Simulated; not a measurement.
A series of calculations on Si₄H₁₀ and related structures

### Relaxation

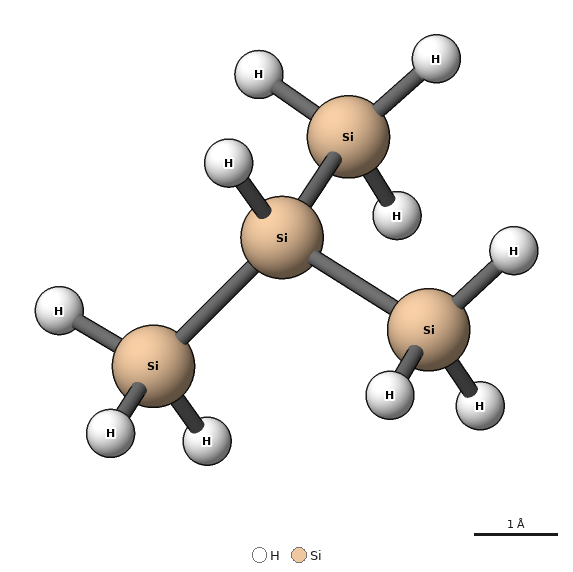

This is the input geometry for a relaxation of Si$_{4}$H$_{10}$. Style: ball-and-stick. Shown from a free direction.

Method: RKS PBE0-D4/def2-TZVP.

Input
```yaml
crystal:
  periodic: [false, false, false]
  atoms:
    - {symbol: H, position_ang: [-0.827005, -0.747081, 1.163278]}
    - {symbol: Si, position_ang: [-0.038336, -0.923420, -0.089243]}
    - {symbol: Si, position_ang: [-0.584403, 0.735800, -1.642653]}
    - {symbol: Si, position_ang: [2.243002, -0.790562, 0.401439]}
    - {symbol: Si, position_ang: [-0.507480, -3.020278, -1.009418]}
    - {symbol: H, position_ang: [-0.217781, 2.087908, -1.139833]}
    - {symbol: H, position_ang: [-2.033096, 0.717415, -1.972478]}
    - {symbol: H, position_ang: [0.193009, 0.481835, -2.886697]}
    - {symbol: H, position_ang: [2.589871, 0.544521, 0.960510]}
    - {symbol: H, position_ang: [2.635973, -1.833677, 1.387035]}
    - {symbol: H, position_ang: [3.027695, -0.996704, -0.845899]}
    - {symbol: H, position_ang: [-1.951175, -3.137146, -1.349242]}
    - {symbol: H, position_ang: [-0.151285, -4.106153, -0.056474]}
    - {symbol: H, position_ang: [0.289391, -3.200097, -2.253059]}
basis:
  gaussian: {orbitals: def2-TZVP}
hamiltonian: {xc: pbe0, dispersion: d4}
relax: {f_tol: 0.005, max_steps: 200}
```

Launched with:
```bash
dft run in.yaml --threads 4 --pin off --events-out ev --progress --plain --max-ram 66560MiB --backend cuda --devices 0, --max-vram 37GiB
```

Predict the outcome.

Answer. H6 moves most after the best rigid fit: 0.059 Å. By element the largest moves are H 0.059 Å, Si 0.022 Å. After 6 accepted moves (7 points after the start) the energy has fallen by 0.12 kJ/mol. The largest force component goes from 0.077 to 0.0029 eV/Å. The line search rejected the trial step at point 5 of the run, counted from 0. The run took about 19 s of wall time on a shared GPU.

Final geometry:

```xyz
14

H    -0.8178   -0.7224    1.1419
Si   -0.0235   -0.9226   -0.1057
Si   -0.5807    0.7399   -1.6512
Si    2.2548   -0.7961    0.4005
Si   -0.5122   -3.0248   -1.0029
H    -0.2688    2.0901   -1.1097
H    -2.0283    0.6827   -1.9896
H     0.2068    0.5336   -2.8966
H     2.5951    0.5346    0.9724
H     2.6380   -1.8496    1.3786
H     3.0446   -0.9941   -0.8449
H    -1.9571   -3.1319   -1.3412
H    -0.1650   -4.1039   -0.0393
H     0.2825   -3.2230   -2.2450
```

After the run, drawn alike:

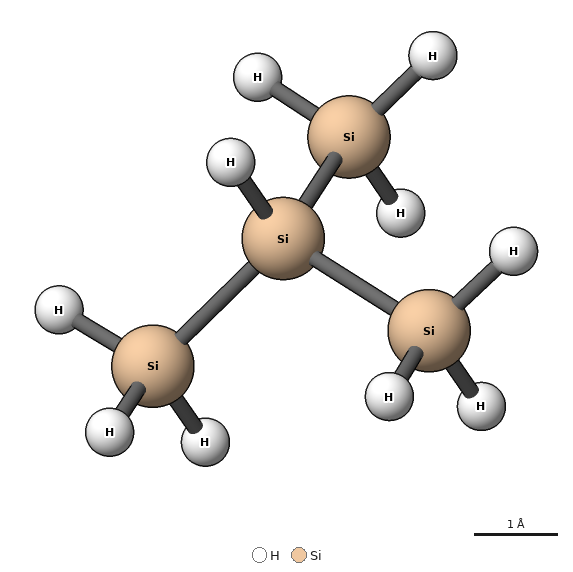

### Relaxation

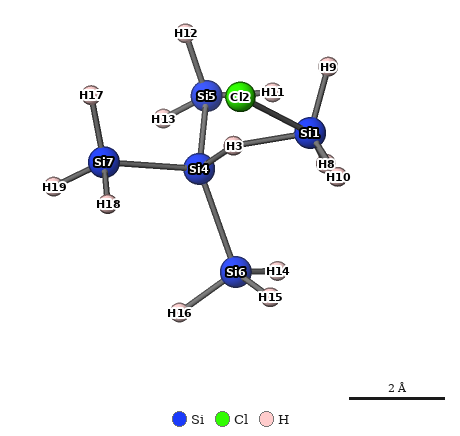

Starting structure of Si₅H₁₃Cl (started from a transition state, displaced along its imaginary mode). The picture is a ball-and-stick view, seen face on.

Level of theory: RKS PBE0-D4/def2-TZVP.

Input
```yaml
crystal:
  periodic: [false, false, false]
  atoms:
    - {symbol: Si, position_ang: [-0.619891, 1.618471, 1.512231]}
    - {symbol: Cl, position_ang: [-2.524611, 0.069522, 2.066042]}
    - {symbol: H, position_ang: [-0.764492, 0.108335, 0.889612]}
    - {symbol: Si, position_ang: [0.128548, -0.311611, -0.288913]}
    - {symbol: Si, position_ang: [-0.249039, 1.001737, -2.177343]}
    - {symbol: Si, position_ang: [2.342093, -0.392793, 0.502742]}
    - {symbol: Si, position_ang: [-1.007056, -2.347710, -0.340626]}
    - {symbol: H, position_ang: [0.683832, 2.073290, 0.798547]}
    - {symbol: H, position_ang: [-1.615620, 2.576959, 1.026654]}
    - {symbol: H, position_ang: [-0.208802, 1.432864, 2.898850]}
    - {symbol: H, position_ang: [0.243369, 2.387392, -1.965049]}
    - {symbol: H, position_ang: [-1.701745, 1.001137, -2.465954]}
    - {symbol: H, position_ang: [0.496098, 0.365568, -3.295289]}
    - {symbol: H, position_ang: [3.115126, 0.749562, -0.057425]}
    - {symbol: H, position_ang: [2.352965, -0.357876, 1.981066]}
    - {symbol: H, position_ang: [2.942807, -1.673173, 0.036271]}
    - {symbol: H, position_ang: [-2.424047, -2.112085, -0.704584]}
    - {symbol: H, position_ang: [-0.851942, -3.016603, 0.977443]}
    - {symbol: H, position_ang: [-0.337593, -3.172987, -1.394275]}
basis:
  gaussian: {orbitals: def2-TZVP}
hamiltonian: {xc: pbe0, dispersion: d4}
relax: {f_tol: 0.005, max_steps: 200}
```

Run as
```bash
dft run in.yaml --threads 4 --pin off --events-out ev --progress --plain --max-ram 66560MiB --backend cuda --devices 0, --max-vram 37GiB
```

Q: Where does the relaxation end?

A: Over 47 accepted moves (48 points after the start) the energy falls by 196.8 kJ/mol. The largest force component goes from 0.61 to 0.0048 eV/Å. The line search rejected the trial step at point 18 of the run, counted from 0. The forces were under the threshold at step 40 (counted from 0), but the run went on from there. The largest moves after the best rigid fit, 2.25 Å, are those of Cl2 and H10. By element the largest moves are Cl 2.25 Å, H 2.23 Å, Si 1.42 Å. Near-neighbour distances that change, for instance: Si1–H3 1.640 → 3.713 Å, Si1–Si4 2.744 → 4.375 Å, Si1–Cl2 2.517 → 2.056 Å, Si1–H8 1.554 → 1.481 Å. Bonds break, among them: Si1–H3 (1.64 → 3.71 Å). Bond angles that change, for instance: Cl2–Si1–H8 156.3° → 108.5°, Cl2–Si1–H10 85.7° → 108.1°, H3–Si4–Si7 88.4° → 109.3°. Among other motions, torsion angles change about Si4–Si6 by about 35°.

The structure at the end:

```xyz
19

Si   -0.7302    3.0146    1.7435
Cl   -2.5291    2.1588    1.2361
H    -0.8003   -0.6627    1.2311
Si   -0.0515   -0.9266   -0.0304
Si   -0.6248    0.6404   -1.6675
Si    2.2449   -0.7938    0.3843
Si   -0.5717   -3.0700   -0.8043
H     0.3169    1.9687    1.6952
H    -0.4324    4.0936    0.7752
H    -0.8509    3.5626    3.1137
H    -0.2280    2.0161   -1.2607
H    -2.0829    0.6208   -1.9532
H     0.1121    0.2997   -2.9155
H     2.6235    0.5687    0.8489
H     2.6552   -1.7790    1.4211
H     2.9895   -1.0870   -0.8701
H    -2.0262   -3.1886   -1.0940
H    -0.1996   -4.0994    0.2036
H     0.1855   -3.3369   -2.0570
```

After the run, drawn alike:

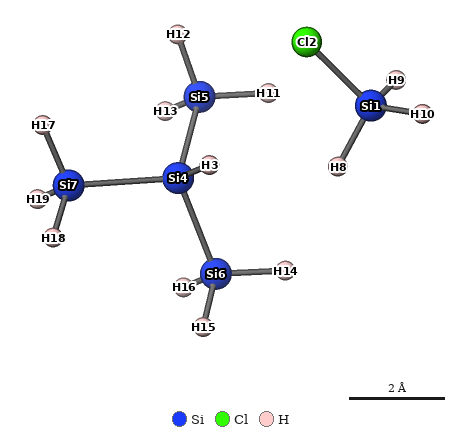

### Reaction

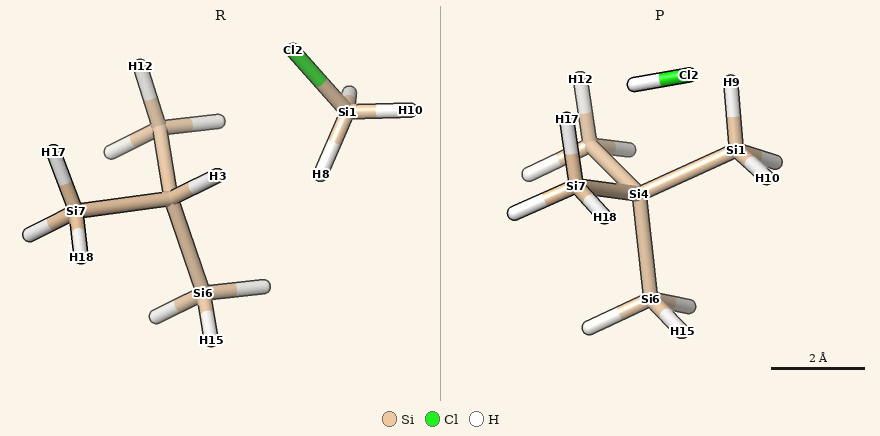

Reactant (R) and product (P) of one elementary step of Si5H13Cl. Style: stick. Shown at a tilt.

Stationary points at PBE0-D4/def2-TZVP, single-point energies with CCSD(T)/CBS, wB97M-V, PBE-D4, RPA@PBE, B97M-V, r2SCAN0-D4 (def2-TZVPP where no basis is named). The energies are electronic, without zero-point or thermal terms, and both ends are the relaxed geometries reached downhill from the saddle, with any fragments still in contact. CCSD(T)/CBS stands for a frozen-core estimate: MP2 correlation extrapolated from def2-TZVPP and def2-QZVPP, CCSD(T) minus MP2 from the smaller set.

R:
```xyz
19

Si   -0.7177    3.0250    1.7307
Cl   -2.5201    2.1761    1.2240
H    -0.8053   -0.6539    1.2325
Si   -0.0561   -0.9264   -0.0269
Si   -0.6193    0.6370   -1.6709
Si    2.2403   -0.8034    0.3907
Si   -0.5859   -3.0702   -0.7931
H     0.3243    1.9737    1.6880
H    -0.4131    4.0987    0.7587
H    -0.8375    3.5789    3.0985
H    -0.2162    2.0123   -1.2689
H    -2.0770    0.6235   -1.9586
H     0.1177    0.2878   -2.9165
H     2.6250    0.5589    0.8505
H     2.6443   -1.7866    1.4318
H     2.9853   -1.1053   -0.8615
H    -2.0405   -3.1827   -1.0845
H    -0.2203   -4.0976    0.2193
H     0.1718   -3.3458   -2.0437
```

P:
```xyz
19

Si   -0.3309    1.6934    1.3516
Cl   -3.5105   -0.4428    2.4919
H    -3.2907   -1.0539    1.3852
Si    0.3821    0.1007   -0.2045
Si    0.1269    0.9452   -2.3679
Si    2.6358   -0.3961    0.1629
Si   -0.8338   -1.8841   -0.0366
H     0.5706    2.8743    1.2583
H    -1.7205    2.1270    1.0542
H    -0.2637    1.1440    2.7304
H     0.8982    2.2080   -2.5204
H    -1.3081    1.2250   -2.6439
H     0.6210   -0.0412   -3.3664
H     3.4601    0.8332    0.0142
H     2.8276   -0.9389    1.5346
H     3.1045   -1.4091   -0.8210
H    -2.2857   -1.6279   -0.2846
H    -0.7044   -2.4881    1.3160
H    -0.3784   -2.8687   -1.0539
```

Predict the saddle point between them and the barrier.

Counted by bonded pieces, R holds SiH₃Cl + Si₄H₁₀ and P holds HCl + Si₅H₁₂. From R over the saddle to P, bonds form: Si1–Si4 (4.37 → 2.60 → 2.34 Å), Cl2–H3 (3.31 → 1.81 → 1.28 Å). Bonds break: Si1–Cl2 (2.06 → 2.61 → 4.00 Å), H3–Si4 (1.49 → 1.71 → 4.17 Å). The saddle has one imaginary mode, 628i cm⁻¹. With CCSD(T)/CBS the barrier is 230.5 kJ/mol from R and 155.1 kJ/mol from P, and P lies 75.4 kJ/mol above R.

| level | barrier from R (kJ/mol) | barrier from P (kJ/mol) | P less R (kJ/mol) |
| --- | --- | --- | --- |
| CCSD(T)/CBS | 230.5 | 155.1 | 75.4 |
| wB97M-V | 233.0 | 152.0 | 81.0 |
| PBE-D4 | 183.0 | 124.6 | 58.4 |
| RPA@PBE | 240.3 | 167.9 | 72.4 |
| B97M-V | 226.0 | 154.3 | 71.7 |
| r2SCAN0-D4 | 219.9 | 145.7 | 74.2 |

Against CCSD(T)/CBS, wB97M-V comes closest on the barrier from R (+2.5 kJ/mol) and PBE-D4 misses most (−47.5 kJ/mol).

Saddle geometry:

```xyz
19

Si   -0.5301    1.6017    1.4520
Cl   -2.5078    0.0063    2.0473
H    -1.0504    0.0681    0.9711
Si    0.1074   -0.2636   -0.2365
Si   -0.2354    1.0073   -2.1681
Si    2.3306   -0.3910    0.4811
Si   -0.9900   -2.3376   -0.3236
H     0.7270    2.1376    0.8108
H    -1.5914    2.5255    1.0158
H    -0.1717    1.4375    2.8712
H     0.2864    2.3832   -1.9754
H    -1.6848    1.0464   -2.4848
H     0.4986    0.3484   -3.2802
H     3.0973    0.7591   -0.0607
H     2.3643   -0.3655    1.9666
H     2.9240   -1.6632   -0.0090
H    -2.4059   -2.1378   -0.7119
H    -0.8734   -3.0099    0.9934
H    -0.2947   -3.1523   -1.3591
```

The saddle point in the same view, with dashed sticks for the bonds that form or break:

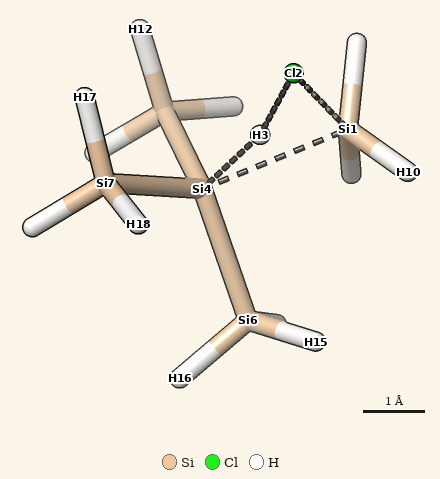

Limits of the set-up: the start holds two separate molecules, 2.8 Å apart at their closest, whose relative position is a soft coordinate.

### Path

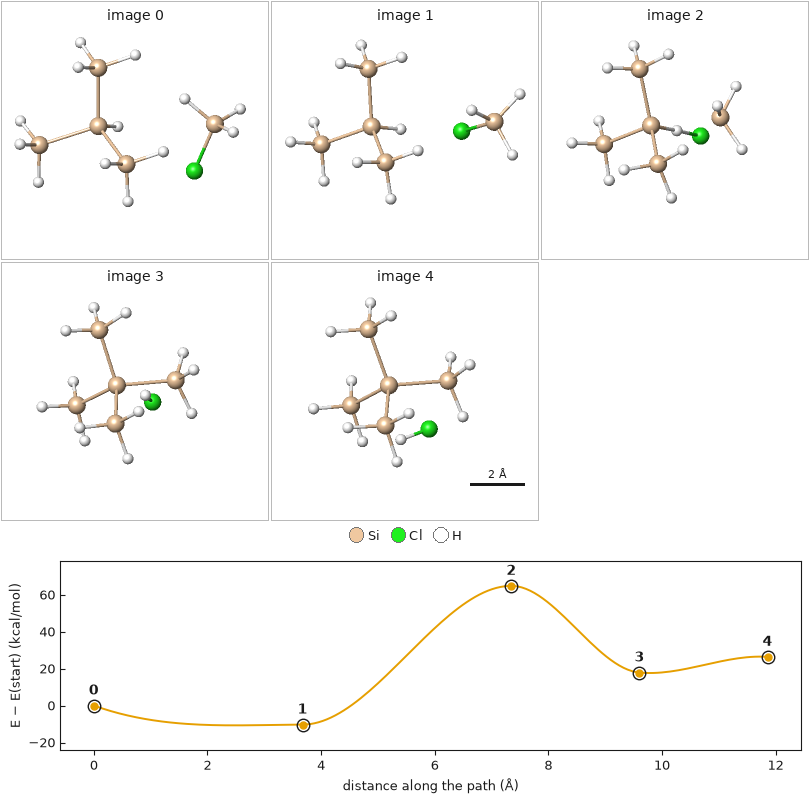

A nudged-elastic-band calculation for Si$_{5}$H$_{13}$Cl, made up at the start of SiH₃Cl and Si$_{4}$H$_{10}$. Images are numbered from 0 (start) to 4 (end). A ball-and-stick model, seen face on.

Computed with an electronic-structure code, RKS r2SCAN-D4/STO-3G.

Input
```yaml
crystal:
  periodic: [false, false, false]
  atoms:
    - {symbol: Si, position_ang: [-0.820426, 2.891746, 1.904067]}
    - {symbol: Cl, position_ang: [-2.592335, 2.048757, 1.291139]}
    - {symbol: H, position_ang: [-0.827005, -0.747081, 1.163278]}
    - {symbol: Si, position_ang: [-0.038336, -0.923420, -0.089243]}
    - {symbol: Si, position_ang: [-0.584403, 0.735800, -1.642653]}
    - {symbol: Si, position_ang: [2.243002, -0.790562, 0.401439]}
    - {symbol: Si, position_ang: [-0.507480, -3.020278, -1.009418]}
    - {symbol: H, position_ang: [0.241393, 1.862848, 1.822497]}
    - {symbol: H, position_ang: [-0.508837, 4.032256, 1.013751]}
    - {symbol: H, position_ang: [-0.988175, 3.352031, 3.301279]}
    - {symbol: H, position_ang: [-0.217781, 2.087908, -1.139833]}
    - {symbol: H, position_ang: [-2.033096, 0.717415, -1.972478]}
    - {symbol: H, position_ang: [0.193009, 0.481835, -2.886697]}
    - {symbol: H, position_ang: [2.589871, 0.544521, 0.960510]}
    - {symbol: H, position_ang: [2.635973, -1.833677, 1.387035]}
    - {symbol: H, position_ang: [3.027695, -0.996704, -0.845899]}
    - {symbol: H, position_ang: [-1.951175, -3.137146, -1.349242]}
    - {symbol: H, position_ang: [-0.151285, -4.106153, -0.056474]}
    - {symbol: H, position_ang: [0.289391, -3.200097, -2.253059]}
basis:
  gaussian: {orbitals: STO-3G}
hamiltonian: {xc: r2scan, dispersion: d4}
neb:
  images: 3
  climbing: true
  max_iterations: 60
  initial_path: idpp
  f_tol: 0.1
  final_atoms:
    - {symbol: Si, position_ang: [-0.304539, 1.701139, 1.348064]}
    - {symbol: Cl, position_ang: [-3.486965, -0.407690, 2.530691]}
    - {symbol: H, position_ang: [-3.283190, -1.024743, 1.424185]}
    - {symbol: Si, position_ang: [0.380610, 0.097107, -0.208937]}
    - {symbol: Si, position_ang: [0.108510, 0.934692, -2.373023]}
    - {symbol: Si, position_ang: [2.634500, -0.414264, 0.136636]}
    - {symbol: Si, position_ang: [-0.847497, -1.878233, -0.020062]}
    - {symbol: H, position_ang: [0.604247, 2.875191, 1.240414]}
    - {symbol: H, position_ang: [-1.694067, 2.143421, 1.063600]}
    - {symbol: H, position_ang: [-0.226659, 1.156871, 2.728358]}
    - {symbol: H, position_ang: [0.887096, 2.191372, -2.538843]}
    - {symbol: H, position_ang: [-1.327337, 1.223629, -2.634982]}
    - {symbol: H, position_ang: [0.584968, -0.059171, -3.372571]}
    - {symbol: H, position_ang: [3.465845, 0.808530, -0.025767]}
    - {symbol: H, position_ang: [2.837012, -0.952820, 1.508477]}
    - {symbol: H, position_ang: [3.085522, -1.434498, -0.847979]}
    - {symbol: H, position_ang: [-2.300099, -1.612698, -0.253761]}
    - {symbol: H, position_ang: [-0.708053, -2.477708, 1.333577]}
    - {symbol: H, position_ang: [-0.409902, -2.870126, -1.038074]}
```

Launched with:
```bash
dft run in.yaml --threads 4 --pin off --events-out ev --progress --plain --max-ram 66560MiB --backend cpu
```

**What happens along the path, and what is the barrier?**

Breaking: H–Si (1.49 → 4.17 Å), Cl–Si (2.06 → 4.00 Å). Forming: Cl–H (3.31 → 1.28 Å), Si–Si (4.37 → 2.34 Å). Relative to the start the highest point is image 2 at +64.8 kcal/mol and the end lies at +26.4 kcal/mol, but the profile dips to −10.3 kcal/mol at image 1 on the way, so an end point isn't at the bottom of its valley along this path. The band converged in 31 iterations. The largest component of the band force went from 3.9 to 0.098 eV/Å. The climbing image converged on the top of the path. The largest force component is 1.64 eV/Å at the start and 2.15 eV/Å at the end; unless such forces sit on atoms held in place, that end is no minimum, and the barrier measured from it can be far off.

Limits of the set-up: the start holds two separate molecules, 2.8 Å apart at their closest, whose relative position is a soft coordinate; STO-3G is a minimal basis, so the numbers are rough.

Hardware for the timed run behind this: one NVIDIA H100 GPU, with 4 threads of AMD EPYC 7R13. The host and GPU were shared, and the program was a development build.
